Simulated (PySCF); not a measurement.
C₉H₈: excited-state calculation

The run: excited-state calculation of C₉H₈ (2-ethynyltoluene), SMILES C#Cc1ccccc1C. Method and program: TDDFT LDA/pcSseg-0, vertical, gas phase, core orbitals frozen in the response (PySCF 2.14.0).

The geometry comes from this level: GFN2-xTB. It belongs to a series of runs on one base structure; here: LDA/pcSseg-0; 6 states.

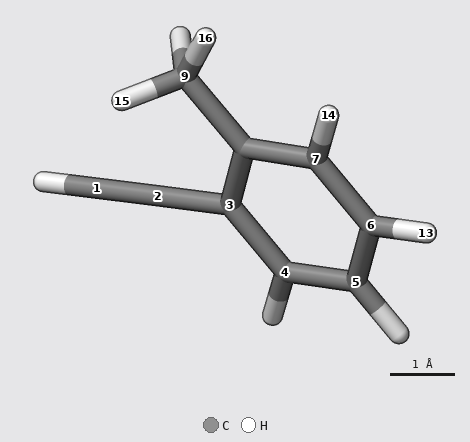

Fig. 1: The structure (stick view, seen at a tilt; atoms are numbered from 1 in the order of the input).

Key numbers

```json
{"quantity": "outcome", "value": "converged"}
{"quantity": "total energy", "value": "−343.801134 hartree"}
{"quantity": "HOMO", "value": "−6.02 eV"}
{"quantity": "LUMO", "value": "−1.84 eV"}
{"quantity": "dipole moment", "value": "0.43 D"}
{"quantity": "mean polarisability", "value": "86.69 a.u."}
{"quantity": "lowest excitation", "value": "4.83 eV"}
{"quantity": "hardware", "value": "1 CPU thread, shared host"}
{"quantity": "wall time", "value": "12 s"}
{"quantity": "peak memory", "value": "0.52 GiB"}
```

Settings chosen away from the usual ones: LDA/pcSseg-0; 6 states.

Input
```
{"job": {"kind": "uv", "xc": "LDA", "basis": "pcSseg-0", "nstates": 6, "ntriplets": 0, "tda": false}, "charge": 0, "multiplicity": 1}
C     -2.050314     2.371263     0.612098
C     -1.149985     1.615594     0.367483
C     -0.083571     0.729605     0.077826
C      1.193426     1.242612    -0.141066
C      2.244768     0.392866    -0.426515
C      2.025543    -0.972764    -0.493834
C      0.756931    -1.484725    -0.276016
C     -0.312851    -0.651689     0.010150
C     -1.687765    -1.196549     0.244844
H     -2.835528     3.032929     0.826878
H      1.347590     2.310533    -0.084627
H      3.232763     0.794709    -0.596724
H      2.843521    -1.641802    -0.716377
H      0.594940    -2.552202    -0.331509
H     -2.388327    -0.778166    -0.477487
H     -1.696797    -2.280291     0.157009
H     -2.041342    -0.919893     1.237957
```

The first line tells a small driver script what to run in PySCF; the rest is the geometry in Å.

Launch command:
```bash
OMP_NUM_THREADS=1 python <driver script> task.json out
```

What the program printed
```
coarse grid: 14736 points
cycle   1  E = -343.8341822853  dE =  1.087e+00  |g| = 4.817e-01  |ddm| = 4.818e+00
cycle   2  E = -343.8080937486  dE =  2.609e-02  |g| = 5.769e-01  |ddm| = 1.334e+00
cycle   3  E = -343.8959103250  dE = -8.782e-02  |g| = 1.086e-01  |ddm| = 7.570e-01
cycle   4  E = -343.8984377165  dE = -2.527e-03  |g| = 5.870e-02  |ddm| = 1.572e-01
cycle   5  E = -343.8991858229  dE = -7.481e-04  |g| = 2.455e-02  |ddm| = 6.442e-02
cycle   6  E = -343.8993265533  dE = -1.407e-04  |g| = 8.973e-03  |ddm| = 3.853e-02
cycle   7  E = -343.8993501078  dE = -2.355e-05  |g| = 1.333e-03  |ddm| = 1.215e-02
cycle   8  E = -343.8993505187  dE = -4.109e-07  |g| = 5.861e-04  |ddm| = 2.379e-03
final grid: 143848 points
cycle   9  E = -343.8011280948  dE = -4.545e-05  |g| = 4.900e-03  |ddm| = 4.124e-02
cycle  10  E = -343.8011230486  dE =  5.046e-06  |g| = 6.630e-03  |ddm| = 1.242e-02
cycle  11  E = -343.8011330272  dE = -9.979e-06  |g| = 2.136e-03  |ddm| = 7.450e-03
cycle  12  E = -343.8011341655  dE = -1.138e-06  |g| = 5.307e-04  |ddm| = 2.475e-03
cycle  13  E = -343.8011342321  dE = -6.663e-08  |g| = 1.625e-04  |ddm| = 5.988e-04
cycle  14  E = -343.8011342384  dE = -6.312e-09  |g| = 7.250e-05  |ddm| = 2.652e-04
cycle  15  E = -343.8011342398  dE = -1.435e-09  |g| = 1.250e-05  |ddm| = 9.155e-05
cycle  16  E = -343.8011342399  dE = -3.433e-11  |g| = 6.573e-06  |ddm| = 2.614e-05
```

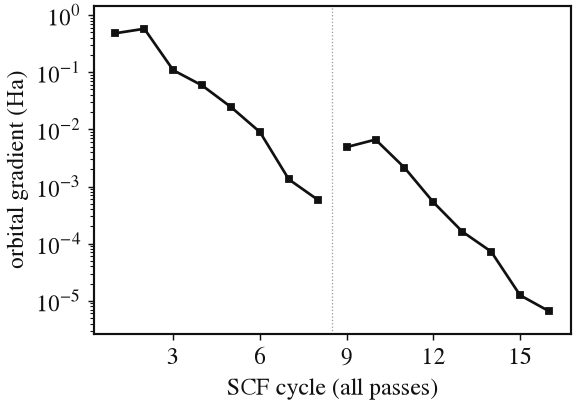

Fig. 2: Convergence of the self-consistent field: orbital gradient against the SCF cycle. The dotted line marks the change from a coarse to the final integration grid. The first 8 cycles use a coarse grid, the final grid takes over at cycle 9, and the field converges after 16 cycles in all.

```
converged SCF energy = -343.8011342399

Static polarisability (au): isotropic 86.693, principal 39.247 88.338 132.494

Singlet excitations
state   eV       nm        f      main configurations
  1   4.8281    256.8   0.00954   H-1->L 0.49, H->L+1 0.40, H->L 0.08
  2   5.2735    235.1   0.00007   H-2->L 0.99
  3   5.2921    234.3   0.26953   H->L 0.82
  4   5.9316    209.0   0.18759   H->L+1 0.43, H-1->L 0.37, H-3->L+1 0.13
  5   5.9461    208.5   0.00003   H-2->L+1 1.00
  6   6.3551    195.1   0.00000   H->L+2 0.99
```

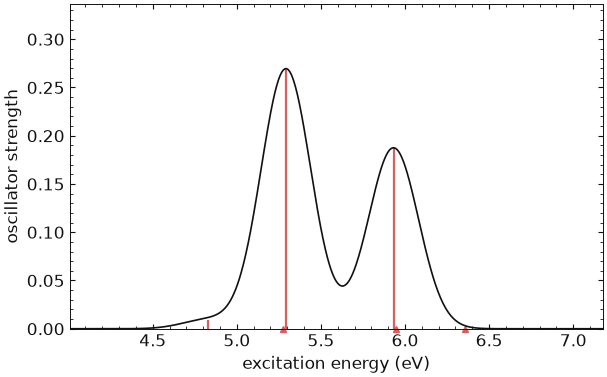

Fig. 3: Computed excitations as sticks (degenerate states added up, dark ones marked on the axis), with a Gaussian envelope of 0.35 eV full width at half maximum, scaled to the tallest. Of the 6 states the lowest lies at 4.83 eV (f = 0.010); the strongest line is at 5.29 eV, or 234 nm (f = 0.270).

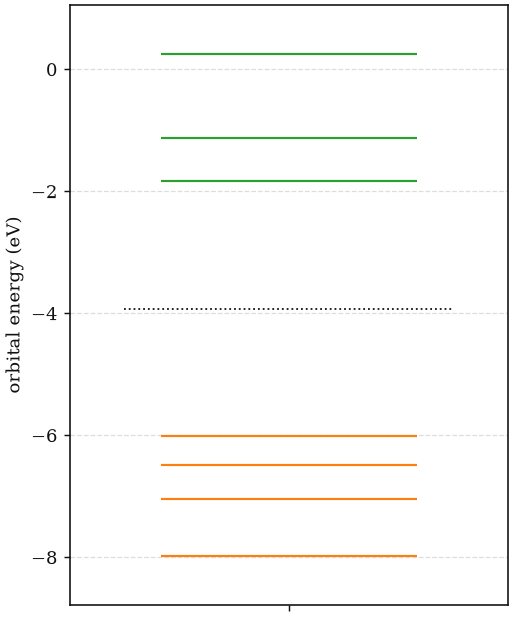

Fig. 4: Orbital energies near the frontier; the dotted line parts filled from empty levels, and levels within 0.02 eV of each other stand side by side. Highest filled −6.02 eV, lowest empty −1.84 eV, 4.18 eV apart.

Hardware used: one thread of Arm Neoverse V1. The machine was shared with other jobs.
